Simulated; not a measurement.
# Run report: GaNH3Cl, molecular dynamics (part 1 of 4)

GaNH3Cl, computed with RKS B3LYP-D4/def2-SVP.

It belongs to a series of runs on one base structure; here: dynamics from the highest image of the converged band. Figures and captions count atoms from 1; the log counts them from 0 in places.

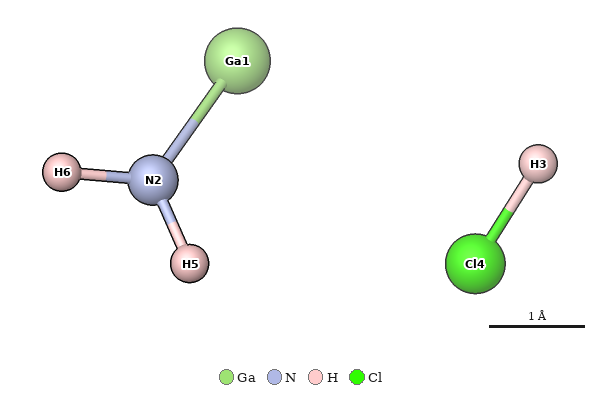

*The starting structure (ball-and-stick view, seen at a tilt; atoms are numbered from 1 in the order of the input). Sticks mark near contacts.*

Bond lengths as drawn: Cl–H 1.29 Å, Ga–N 1.88 Å and H–N 1.02 Å.

Input:
```yaml
crystal:
  periodic: [false, false, false]
  atoms:
    - { symbol: Ga, position_ang: [1.232826, -0.536723, -0.838315] }
    - { symbol: "N", position_ang: [0.00706, 0.878126, -0.996946] }
    - { symbol: H, position_ang: [0.313852, -1.530421, 2.310566] }
    - { symbol: Cl, position_ang: [-0.787872, -1.443962, 1.642123] }
    - { symbol: H, position_ang: [-0.837931, 0.997849, -0.439799] }
    - { symbol: H, position_ang: [0.072164, 1.635031, -1.67753] }
basis:
  gaussian: { orbitals: def2-SVP }
hamiltonian:
  xc: b3lyp
  dispersion: d4
md:
  timestep: 0.5
  n_steps: 200
  ensemble: nve
  temperature: 100.0
  initial_velocities: maxwell_boltzmann
  seed: 10741
```

Run on 2 threads of Intel Xeon (Sapphire Rapids), 16 GiB of memory available, shared host.

Run as:
```bash
dft run input.yaml --threads 2 --pin off --max-ram 3072MiB --backend cpu --events-out ev --progress --plain --runs-dir out
```

Log:
```
Engine: dft, x86_64-unknown-linux-gnu
Functional definition: B3LYP
  parameter a0 = 0.2
  parameter ax = 0.72
  parameter ac = 0.81
  exchange = (1 - a0 - ax)*slater_x + ax*b88_x + a0*exact_x
  correlation = (1 - ac)*vwn_rpa_c + ac*lyp_c
832 factors; integrals over basis functions are off by at most 2.7e-4 eV
mean field evaluation 1: about -66421.7481 eV, gradient 6.3e1 eV
mean field evaluation 2: about -66377.9549 eV, gradient 1.2e2 eV
mean field evaluation 4: about -66429.9613 eV, gradient 4.3e0 eV
mean field evaluation 8: about -66430.0025 eV, gradient 6.6e-2 eV
mean field evaluation 16: about -66430.0025 eV, gradient 1.4e-5 eV
mean field -66430.00250635 eV, -2441.2575642353 hartree, gradient 1.4e-5 eV, S^2 0.000000; 0 other end points of the search recorded, 0 dependent functions left out
the calculation of the forces begins
reference -66430.00273596 eV, -2441.2575726735 hartree; 29, 29 occupied and 50, 50 virtual orbitals, 832 factors
md step     0: t =     0.00 fs  T =   100.0 K  F+E_penalty+E_count = -66430.18901682 eV  E_kin = 0.051704 eV  conserved = -66430.13731282 eV  (27 SCF iters)
these checks for a lower state are left out or cut short: starts, cluster_reference, orbital_swaps, neighbouring_geometries, increment
832 factors; integrals over basis functions are off by at most 2.5e-4 eV
mean field -66430.00018689 eV, -2441.2574789969 hartree, gradient 2.6e-5 eV, S^2 0.000000; 0 other end points of the search recorded, 0 dependent functions left out
the calculation of the forces begins
reference -66430.00041658 eV, -2441.2574874379 hartree; 29, 29 occupied and 50, 50 virtual orbitals, 832 factors
md step     1: t =     0.50 fs  T =    95.5 K  F+E_penalty+E_count = -66430.18663566 eV  E_kin = 0.049368 eV  conserved = -66430.13726736 eV  (24 SCF iters)
[... from here on the SCF iterations and repeated set-up lines of each step are left out, up to the last step ...]
md step     2: t =     1.00 fs  T =    83.6 K  F+E_penalty+E_count = -66430.18031709 eV  E_kin = 0.043221 eV  conserved = -66430.13709644 eV  (24 SCF iters)
md step     3: t =     1.50 fs  T =    69.4 K  F+E_penalty+E_count = -66430.17277731 eV  E_kin = 0.035904 eV  conserved = -66430.13687285 eV  (24 SCF iters)
md step     4: t =     2.00 fs  T =    59.5 K  F+E_penalty+E_count = -66430.16748754 eV  E_kin = 0.030773 eV  conserved = -66430.13671459 eV  (25 SCF iters)
md step     5: t =     2.50 fs  T =    58.3 K  F+E_penalty+E_count = -66430.16688029 eV  E_kin = 0.030168 eV  conserved = -66430.13671260 eV  (22 SCF iters)
md step     6: t =     3.00 fs  T =    66.0 K  F+E_penalty+E_count = -66430.17098821 eV  E_kin = 0.034123 eV  conserved = -66430.13686543 eV  (24 SCF iters)
md step     7: t =     3.50 fs  T =    78.1 K  F+E_penalty+E_count = -66430.17746350 eV  E_kin = 0.040382 eV  conserved = -66430.13708133 eV  (24 SCF iters)
md step     8: t =     4.00 fs  T =    88.4 K  F+E_penalty+E_count = -66430.18294866 eV  E_kin = 0.045703 eV  conserved = -66430.13724525 eV  (24 SCF iters)
md step     9: t =     4.50 fs  T =    91.9 K  F+E_penalty+E_count = -66430.18482751 eV  E_kin = 0.047539 eV  conserved = -66430.13728848 eV  (24 SCF iters)
md step    10: t =     5.00 fs  T =    87.2 K  F+E_penalty+E_count = -66430.18231644 eV  E_kin = 0.045105 eV  conserved = -66430.13721132 eV  (24 SCF iters)
md step    11: t =     5.50 fs  T =    76.3 K  F+E_penalty+E_count = -66430.17651497 eV  E_kin = 0.039453 eV  conserved = -66430.13706213 eV  (24 SCF iters)
md step    12: t =     6.00 fs  T =    63.4 K  F+E_penalty+E_count = -66430.16969221 eV  E_kin = 0.032789 eV  conserved = -66430.13690353 eV  (24 SCF iters)
md step    13: t =     6.50 fs  T =    53.2 K  F+E_penalty+E_count = -66430.16431137 eV  E_kin = 0.027523 eV  conserved = -66430.13678854 eV  (24 SCF iters)
md step    14: t =     7.00 fs  T =    49.2 K  F+E_penalty+E_count = -66430.16217788 eV  E_kin = 0.025428 eV  conserved = -66430.13675017 eV  (24 SCF iters)
md step    15: t =     7.50 fs  T =    52.4 K  F+E_penalty+E_count = -66430.16389730 eV  E_kin = 0.027098 eV  conserved = -66430.13679899 eV  (25 SCF iters)
md step    16: t =     8.00 fs  T =    61.5 K  F+E_penalty+E_count = -66430.16870200 eV  E_kin = 0.031780 eV  conserved = -66430.13692234 eV  (25 SCF iters)
md step    17: t =     8.50 fs  T =    72.7 K  F+E_penalty+E_count = -66430.17466368 eV  E_kin = 0.037580 eV  conserved = -66430.13708383 eV  (24 SCF iters)
md step    18: t =     9.00 fs  T =    81.4 K  F+E_penalty+E_count = -66430.17929029 eV  E_kin = 0.042064 eV  conserved = -66430.13722640 eV  (24 SCF iters)
md step    19: t =     9.50 fs  T =    83.5 K  F+E_penalty+E_count = -66430.18043612 eV  E_kin = 0.043150 eV  conserved = -66430.13728609 eV  (24 SCF iters)
md step    20: t =    10.00 fs  T =    77.5 K  F+E_penalty+E_count = -66430.17728641 eV  E_kin = 0.040066 eV  conserved = -66430.13722076 eV  (25 SCF iters)
md step    21: t =    10.50 fs  T =    65.6 K  F+E_penalty+E_count = -66430.17096513 eV  E_kin = 0.033920 eV  conserved = -66430.13704467 eV  (25 SCF iters)
md step    22: t =    11.00 fs  T =    53.0 K  F+E_penalty+E_count = -66430.16426169 eV  E_kin = 0.027421 eV  conserved = -66430.13684088 eV  (27 SCF iters)
md step    23: t =    11.50 fs  T =    45.7 K  F+E_penalty+E_count = -66430.16033390 eV  E_kin = 0.023610 eV  conserved = -66430.13672374 eV  (25 SCF iters)
md step    24: t =    12.00 fs  T =    46.8 K  F+E_penalty+E_count = -66430.16097969 eV  E_kin = 0.024216 eV  conserved = -66430.13676341 eV  (24 SCF iters)
md step    25: t =    12.50 fs  T =    55.4 K  F+E_penalty+E_count = -66430.16559118 eV  E_kin = 0.028658 eV  conserved = -66430.13693343 eV  (24 SCF iters)
md step    26: t =    13.00 fs  T =    66.6 K  F+E_penalty+E_count = -66430.17154812 eV  E_kin = 0.034416 eV  conserved = -66430.13713165 eV  (24 SCF iters)
md step    27: t =    13.50 fs  T =    74.5 K  F+E_penalty+E_count = -66430.17574822 eV  E_kin = 0.038494 eV  conserved = -66430.13725397 eV  (25 SCF iters)
md step    28: t =    14.00 fs  T =    75.3 K  F+E_penalty+E_count = -66430.17620297 eV  E_kin = 0.038949 eV  conserved = -66430.13725369 eV  (25 SCF iters)
md step    29: t =    14.50 fs  T =    68.9 K  F+E_penalty+E_count = -66430.17279875 eV  E_kin = 0.035649 eV  conserved = -66430.13714992 eV  (25 SCF iters)
md step    30: t =    15.00 fs  T =    58.1 K  F+E_penalty+E_count = -66430.16705656 eV  E_kin = 0.030058 eV  conserved = -66430.13699856 eV  (24 SCF iters)
md step    31: t =    15.50 fs  T =    47.3 K  F+E_penalty+E_count = -66430.16129052 eV  E_kin = 0.024431 eV  conserved = -66430.13685936 eV  (24 SCF iters)
md step    32: t =    16.00 fs  T =    40.4 K  F+E_penalty+E_count = -66430.15766739 eV  E_kin = 0.020891 eV  conserved = -66430.13677662 eV  (24 SCF iters)
md step    33: t =    16.50 fs  T =    40.1 K  F+E_penalty+E_count = -66430.15748870 eV  E_kin = 0.020716 eV  conserved = -66430.13677280 eV  (24 SCF iters)
md step    34: t =    17.00 fs  T =    46.4 K  F+E_penalty+E_count = -66430.16081705 eV  E_kin = 0.023969 eV  conserved = -66430.13684847 eV  (24 SCF iters)
md step    35: t =    17.50 fs  T =    57.0 K  F+E_penalty+E_count = -66430.16646398 eV  E_kin = 0.029481 eV  conserved = -66430.13698292 eV  (24 SCF iters)
md step    36: t =    18.00 fs  T =    68.1 K  F+E_penalty+E_count = -66430.17233438 eV  E_kin = 0.035200 eV  conserved = -66430.13713424 eV  (24 SCF iters)
md step    37: t =    18.50 fs  T =    75.2 K  F+E_penalty+E_count = -66430.17610837 eV  E_kin = 0.038864 eV  conserved = -66430.13724474 eV  (25 SCF iters)
md step    38: t =    19.00 fs  T =    75.2 K  F+E_penalty+E_count = -66430.17615254 eV  E_kin = 0.038894 eV  conserved = -66430.13725827 eV  (25 SCF iters)
md step    39: t =    19.50 fs  T =    68.1 K  F+E_penalty+E_count = -66430.17237025 eV  E_kin = 0.035219 eV  conserved = -66430.13715099 eV  (24 SCF iters)
md step    40: t =    20.00 fs  T =    57.2 K  F+E_penalty+E_count = -66430.16652006 eV  E_kin = 0.029560 eV  conserved = -66430.13696046 eV  (24 SCF iters)
md step    41: t =    20.50 fs  T =    48.0 K  F+E_penalty+E_count = -66430.16159143 eV  E_kin = 0.024808 eV  conserved = -66430.13678331 eV  (23 SCF iters)
md step    42: t =    21.00 fs  T =    45.6 K  F+E_penalty+E_count = -66430.16031855 eV  E_kin = 0.023596 eV  conserved = -66430.13672279 eV  (24 SCF iters)
md step    43: t =    21.50 fs  T =    51.9 K  F+E_penalty+E_count = -66430.16362794 eV  E_kin = 0.026811 eV  conserved = -66430.13681689 eV  (25 SCF iters)
md step    44: t =    22.00 fs  T =    63.9 K  F+E_penalty+E_count = -66430.17007342 eV  E_kin = 0.033064 eV  conserved = -66430.13700921 eV  (25 SCF iters)
md step    45: t =    22.50 fs  T =    76.4 K  F+E_penalty+E_count = -66430.17667665 eV  E_kin = 0.039485 eV  conserved = -66430.13719158 eV  (28 SCF iters)
md step    46: t =    23.00 fs  T =    83.7 K  F+E_penalty+E_count = -66430.18055841 eV  E_kin = 0.043281 eV  conserved = -66430.13727692 eV  (25 SCF iters)
md step    47: t =    23.50 fs  T =    83.3 K  F+E_penalty+E_count = -66430.18029027 eV  E_kin = 0.043049 eV  conserved = -66430.13724151 eV  (25 SCF iters)
md step    48: t =    24.00 fs  T =    75.8 K  F+E_penalty+E_count = -66430.17631063 eV  E_kin = 0.039193 eV  conserved = -66430.13711813 eV  (25 SCF iters)
md step    49: t =    24.50 fs  T =    64.8 K  F+E_penalty+E_count = -66430.17046286 eV  E_kin = 0.033498 eV  conserved = -66430.13696477 eV  (24 SCF iters)
md step    50: t =    25.00 fs  T =    54.7 K  F+E_penalty+E_count = -66430.16510845 eV  E_kin = 0.028272 eV  conserved = -66430.13683633 eV  (24 SCF iters)
md step    51: t =    25.50 fs  T =    49.3 K  F+E_penalty+E_count = -66430.16225332 eV  E_kin = 0.025482 eV  conserved = -66430.13677083 eV  (24 SCF iters)
md step    52: t =    26.00 fs  T =    50.6 K  F+E_penalty+E_count = -66430.16292756 eV  E_kin = 0.026142 eV  conserved = -66430.13678544 eV  (25 SCF iters)
md step    53: t =    26.50 fs  T =    58.1 K  F+E_penalty+E_count = -66430.16690062 eV  E_kin = 0.030024 eV  conserved = -66430.13687625 eV  (25 SCF iters)
md step    54: t =    27.00 fs  T =    69.1 K  F+E_penalty+E_count = -66430.17274749 eV  E_kin = 0.035730 eV  conserved = -66430.13701780 eV  (24 SCF iters)
md step    55: t =    27.50 fs  T =    79.5 K  F+E_penalty+E_count = -66430.17826883 eV  E_kin = 0.041105 eV  conserved = -66430.13716415 eV  (25 SCF iters)
md step    56: t =    28.00 fs  T =    85.1 K  F+E_penalty+E_count = -66430.18123192 eV  E_kin = 0.043975 eV  conserved = -66430.13725685 eV  (25 SCF iters)
md step    57: t =    28.50 fs  T =    83.2 K  F+E_penalty+E_count = -66430.18028427 eV  E_kin = 0.043038 eV  conserved = -66430.13724577 eV  (25 SCF iters)
md step    58: t =    29.00 fs  T =    74.6 K  F+E_penalty+E_count = -66430.17570309 eV  E_kin = 0.038583 eV  conserved = -66430.13712010 eV  (24 SCF iters)
md step    59: t =    29.50 fs  T =    63.0 K  F+E_penalty+E_count = -66430.16951424 eV  E_kin = 0.032583 eV  conserved = -66430.13693083 eV  (24 SCF iters)
md step    60: t =    30.00 fs  T =    54.0 K  F+E_penalty+E_count = -66430.16467417 eV  E_kin = 0.027898 eV  conserved = -66430.13677651 eV  (23 SCF iters)
md step    61: t =    30.50 fs  T =    51.9 K  F+E_penalty+E_count = -66430.16356415 eV  E_kin = 0.026819 eV  conserved = -66430.13674551 eV  (24 SCF iters)
md step    62: t =    31.00 fs  T =    57.7 K  F+E_penalty+E_count = -66430.16666480 eV  E_kin = 0.029811 eV  conserved = -66430.13685387 eV  (24 SCF iters)
md step    63: t =    31.50 fs  T =    68.2 K  F+E_penalty+E_count = -66430.17231704 eV  E_kin = 0.035283 eV  conserved = -66430.13703440 eV  (24 SCF iters)
md step    64: t =    32.00 fs  T =    78.4 K  F+E_penalty+E_count = -66430.17772213 eV  E_kin = 0.040534 eV  conserved = -66430.13718797 eV  (24 SCF iters)
md step    65: t =    32.50 fs  T =    83.5 K  F+E_penalty+E_count = -66430.18044177 eV  E_kin = 0.043194 eV  conserved = -66430.13724749 eV  (24 SCF iters)
md step    66: t =    33.00 fs  T =    81.7 K  F+E_penalty+E_count = -66430.17945452 eV  E_kin = 0.042250 eV  conserved = -66430.13720409 eV  (24 SCF iters)
md step    67: t =    33.50 fs  T =    74.0 K  F+E_penalty+E_count = -66430.17534046 eV  E_kin = 0.038248 eV  conserved = -66430.13709278 eV  (24 SCF iters)
md step    68: t =    34.00 fs  T =    63.5 K  F+E_penalty+E_count = -66430.16977542 eV  E_kin = 0.032812 eV  conserved = -66430.13696325 eV  (24 SCF iters)
md step    69: t =    34.50 fs  T =    54.0 K  F+E_penalty+E_count = -66430.16476256 eV  E_kin = 0.027904 eV  conserved = -66430.13685891 eV  (27 SCF iters)
md step    70: t =    35.00 fs  T =    48.6 K  F+E_penalty+E_count = -66430.16193450 eV  E_kin = 0.025126 eV  conserved = -66430.13680892 eV  (25 SCF iters)
md step    71: t =    35.50 fs  T =    48.8 K  F+E_penalty+E_count = -66430.16207442 eV  E_kin = 0.025248 eV  conserved = -66430.13682665 eV  (25 SCF iters)
md step    72: t =    36.00 fs  T =    54.1 K  F+E_penalty+E_count = -66430.16489767 eV  E_kin = 0.027989 eV  conserved = -66430.13690849 eV  (24 SCF iters)
md step    73: t =    36.50 fs  T =    62.1 K  F+E_penalty+E_count = -66430.16911942 eV  E_kin = 0.032088 eV  conserved = -66430.13703122 eV  (24 SCF iters)
md step    74: t =    37.00 fs  T =    69.0 K  F+E_penalty+E_count = -66430.17284024 eV  E_kin = 0.035688 eV  conserved = -66430.13715224 eV  (24 SCF iters)
md step    75: t =    37.50 fs  T =    71.6 K  F+E_penalty+E_count = -66430.17423059 eV  E_kin = 0.037012 eV  conserved = -66430.13721839 eV  (24 SCF iters)
md step    76: t =    38.00 fs  T =    68.0 K  F+E_penalty+E_count = -66430.17235143 eV  E_kin = 0.035162 eV  conserved = -66430.13718901 eV  (24 SCF iters)
md step    77: t =    38.50 fs  T =    59.3 K  F+E_penalty+E_count = -66430.16774991 eV  E_kin = 0.030684 eV  conserved = -66430.13706564 eV  (24 SCF iters)
md step    78: t =    39.00 fs  T =    49.3 K  F+E_penalty+E_count = -66430.16239374 eV  E_kin = 0.025488 eV  conserved = -66430.13690607 eV  (24 SCF iters)
md step    79: t =    39.50 fs  T =    42.5 K  F+E_penalty+E_count = -66430.15876443 eV  E_kin = 0.021965 eV  conserved = -66430.13679937 eV  (24 SCF iters)
md step    80: t =    40.00 fs  T =    42.0 K  F+E_penalty+E_count = -66430.15850903 eV  E_kin = 0.021701 eV  conserved = -66430.13680767 eV  (24 SCF iters)
md step    81: t =    40.50 fs  T =    47.6 K  F+E_penalty+E_count = -66430.16151079 eV  E_kin = 0.024590 eV  conserved = -66430.13692090 eV  (24 SCF iters)
md step    82: t =    41.00 fs  T =    56.0 K  F+E_penalty+E_count = -66430.16603398 eV  E_kin = 0.028967 eV  conserved = -66430.13706720 eV  (24 SCF iters)
md step    83: t =    41.50 fs  T =    63.1 K  F+E_penalty+E_count = -66430.16979404 eV  E_kin = 0.032626 eV  conserved = -66430.13716782 eV  (24 SCF iters)
md step    84: t =    42.00 fs  T =    65.7 K  F+E_penalty+E_count = -66430.17115920 eV  E_kin = 0.033975 eV  conserved = -66430.13718450 eV  (25 SCF iters)
md step    85: t =    42.50 fs  T =    63.1 K  F+E_penalty+E_count = -66430.16977202 eV  E_kin = 0.032645 eV  conserved = -66430.13712697 eV  (24 SCF iters)
md step    86: t =    43.00 fs  T =    56.9 K  F+E_penalty+E_count = -66430.16644478 eV  E_kin = 0.029414 eV  conserved = -66430.13703121 eV  (23 SCF iters)
md step    87: t =    43.50 fs  T =    49.7 K  F+E_penalty+E_count = -66430.16262635 eV  E_kin = 0.025691 eV  conserved = -66430.13693535 eV  (24 SCF iters)
md step    88: t =    44.00 fs  T =    44.4 K  F+E_penalty+E_count = -66430.15980071 eV  E_kin = 0.022932 eV  conserved = -66430.13686840 eV  (24 SCF iters)
md step    89: t =    44.50 fs  T =    42.9 K  F+E_penalty+E_count = -66430.15901320 eV  E_kin = 0.022165 eV  conserved = -66430.13684806 eV  (22 SCF iters)
md step    90: t =    45.00 fs  T =    45.8 K  F+E_penalty+E_count = -66430.16057636 eV  E_kin = 0.023695 eV  conserved = -66430.13688092 eV  (24 SCF iters)
md step    91: t =    45.50 fs  T =    52.2 K  F+E_penalty+E_count = -66430.16396581 eV  E_kin = 0.027005 eV  conserved = -66430.13696034 eV  (24 SCF iters)
md step    92: t =    46.00 fs  T =    59.7 K  F+E_penalty+E_count = -66430.16793799 eV  E_kin = 0.030874 eV  conserved = -66430.13706351 eV  (27 SCF iters)
md step    93: t =    46.50 fs  T =    65.3 K  F+E_penalty+E_count = -66430.17090654 eV  E_kin = 0.033754 eV  conserved = -66430.13715238 eV  (24 SCF iters)
md step    94: t =    47.00 fs  T =    66.5 K  F+E_penalty+E_count = -66430.17154500 eV  E_kin = 0.034361 eV  conserved = -66430.13718437 eV  (24 SCF iters)
md step    95: t =    47.50 fs  T =    62.5 K  F+E_penalty+E_count = -66430.16943650 eV  E_kin = 0.032303 eV  conserved = -66430.13713386 eV  (24 SCF iters)
md step    96: t =    48.00 fs  T =    55.0 K  F+E_penalty+E_count = -66430.16543826 eV  E_kin = 0.028423 eV  conserved = -66430.13701511 eV  (23 SCF iters)
md step    97: t =    48.50 fs  T =    47.5 K  F+E_penalty+E_count = -66430.16143069 eV  E_kin = 0.024545 eV  conserved = -66430.13688615 eV  (24 SCF iters)
md step    98: t =    49.00 fs  T =    43.7 K  F+E_penalty+E_count = -66430.15941908 eV  E_kin = 0.022600 eV  conserved = -66430.13681914 eV  (24 SCF iters)
md step    99: t =    49.50 fs  T =    45.6 K  F+E_penalty+E_count = -66430.16044505 eV  E_kin = 0.023593 eV  conserved = -66430.13685178 eV  (25 SCF iters)
md step   100: t =    50.00 fs  T =    52.3 K  F+E_penalty+E_count = -66430.16402050 eV  E_kin = 0.027060 eV  conserved = -66430.13696071 eV  (25 SCF iters)
md step   101: t =    50.50 fs  T =    60.7 K  F+E_penalty+E_count = -66430.16846954 eV  E_kin = 0.031388 eV  conserved = -66430.13708183 eV  (24 SCF iters)
md step   102: t =    51.00 fs  T =    67.2 K  F+E_penalty+E_count = -66430.17188790 eV  E_kin = 0.034731 eV  conserved = -66430.13715650 eV  (24 SCF iters)
md step   103: t =    51.50 fs  T =    69.4 K  F+E_penalty+E_count = -66430.17304727 eV  E_kin = 0.035885 eV  conserved = -66430.13716207 eV  (24 SCF iters)
md step   104: t =    52.00 fs  T =    67.1 K  F+E_penalty+E_count = -66430.17177891 eV  E_kin = 0.034669 eV  conserved = -66430.13710993 eV  (24 SCF iters)
md step   105: t =    52.50 fs  T =    61.5 K  F+E_penalty+E_count = -66430.16883230 eV  E_kin = 0.031805 eV  conserved = -66430.13702729 eV  (24 SCF iters)
```

The B3LYP-D4/def2-SVP dynamics run behind this (6 atoms in its input) needed 3.4 min of wall time on 2 threads of Intel Xeon Platinum 8488C (Sapphire Rapids). The machine was shared, so the time is rough. The program was a development build.
